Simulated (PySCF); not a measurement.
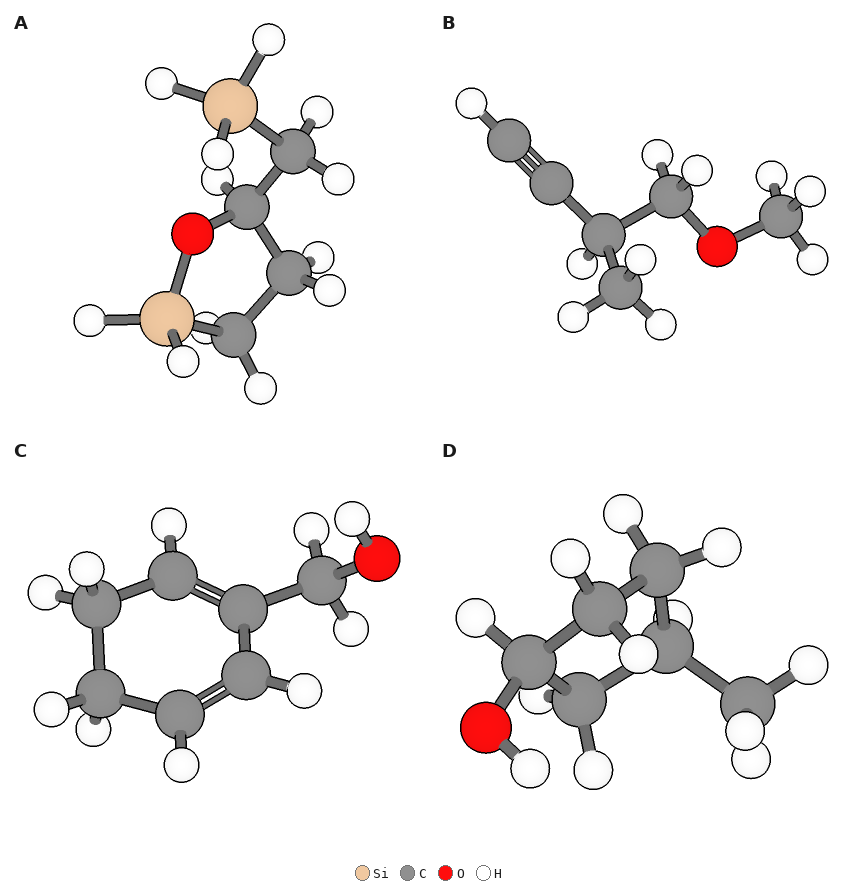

Source: calculation with PySCF.

Q: Match each picture to its SMILES.
(1) [SiH3]C[C@H]1CC[SiH2]O1
(2) C#C[C@H](C)COC
(3) OCC1=CCCC=C1
(4) C[C@@H]1CC[C@H](O)C1

A: A is (1), B is (2), C is (3), D is (4).

Run times: 4 timed runs behind this (inputs of 17 to 19 atoms) needed 39 s to 1.9 min of wall time each, on one thread (processor not recorded).
